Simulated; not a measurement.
# Cl$_{2}$GaHO: what the fields show

```xyz
5

Ga   -0.0168   -0.0359   -0.0292
O     0.0041   -0.1227    1.7415
H    -0.8783   -0.1555    2.1367
Cl    1.8488    0.0469   -1.0581
Cl   -1.8673   -0.0142   -1.1138
```

Theory: RKS B3LYP-D4/def2-SVP.

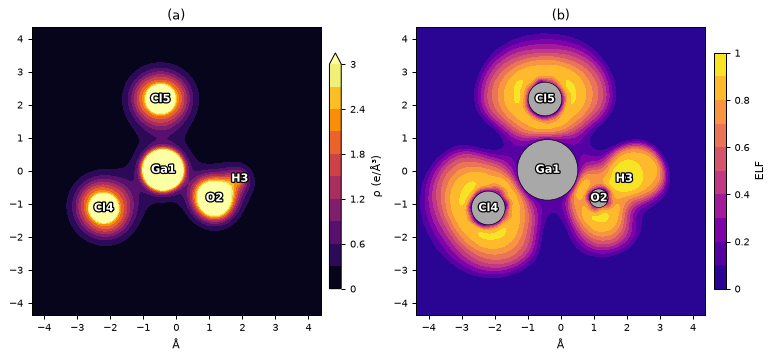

Figure 1. (a) electron density; (b) ELF on the molecular plane. Grey discs cover the atomic cores in the ELF map.

Q: Interpret the plot.

A: The plane passes through Ga, O, H and Cl nuclei.
Ga–O (1.77 Å): the density is about 0.89 e/Å³ at the midpoint; the ELF peaks at about 0.80 in the valence shell of O, 0.6 Å from its nucleus, and is about 0.20 at the midpoint.
Ga–Cl (2.13 Å): ρ at the midpoint is about 0.7 e/Å³; the ELF peaks at about 0.85 in the valence shell of Cl, 0.8 Å from its nucleus, and is about 0.55 at the midpoint.
O–H (0.97 Å): the density is about 3.6 e/Å³ at the midpoint; the ELF climbs to about 1 towards the hydrogen, as it does in any bond to H: an ordinary covalent bond to hydrogen.
The ELF also peaks beside Cl4, O2 and Cl5, away from the bonds: lone-pair regions.

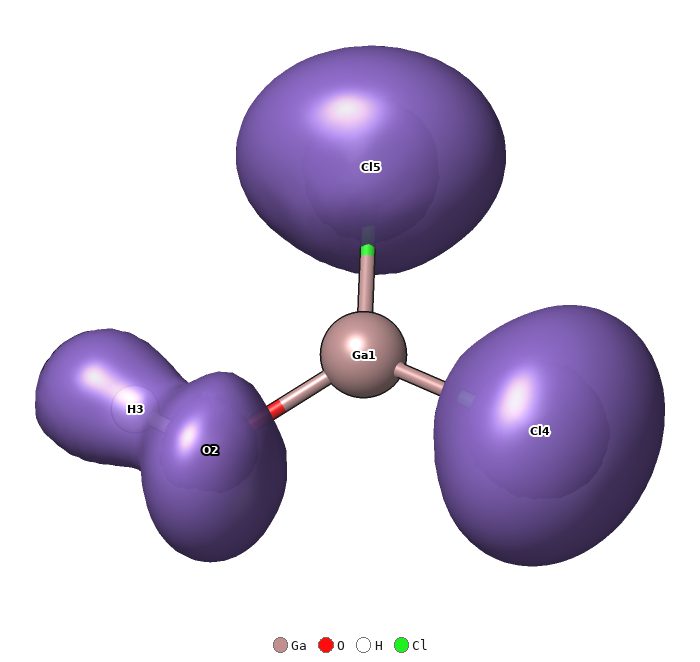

Figure 2. Isosurface of the ELF at 0.75 (purple), seen at a tilt. Core shells and regions of very low density are left out.

Q: Describe the localisation domains.

A: At this value the surface marks out two regions wrapped around Cl (the valence shell of each) and one joined region spread over several atoms (H, O), in which their bonds and any lone pairs are merged.

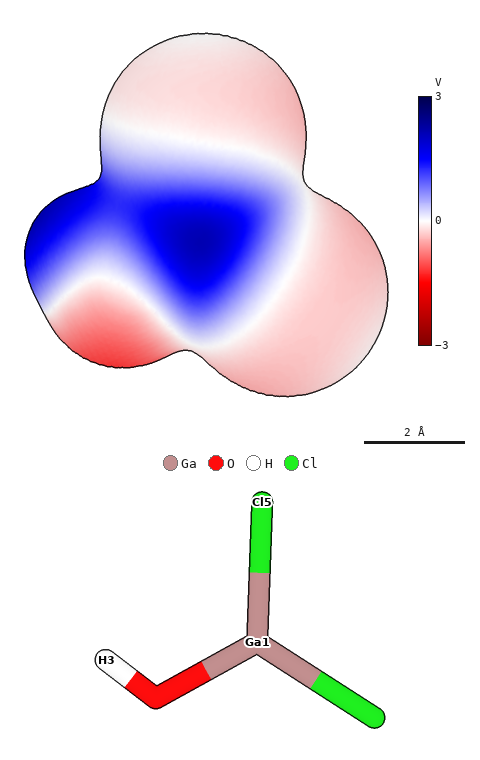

Figure 3. The electrostatic potential painted on the density surface at 0.001 e/bohr³, seen at a tilt; the colour scale runs from red (negative) to blue (positive). The bare structure is drawn below in the same view.

Q: Where is the surface potential most negative and most positive?

A: The most negative region (about −1.2 V, or −28 kcal/mol for a unit charge) lies over O2, the most positive (about +2.1 V, or +48 kcal/mol for a unit charge) over Ga1 and H3. O2 is a likely acceptor of a hydrogen bond.

Timing: the B3LYP-D4/def2-SVP relaxation behind this (5 atoms in its input) needed 26 s of wall time on one thread of Arm Neoverse V2, with a peak memory of 0.19 GiB. Command: `dft run input.yaml --threads 1 --pin off --max-ram 2048MiB --backend cpu --events-out ev --progress --plain --runs-dir out`. The host was shared, so the time is rough. The program was a development build.
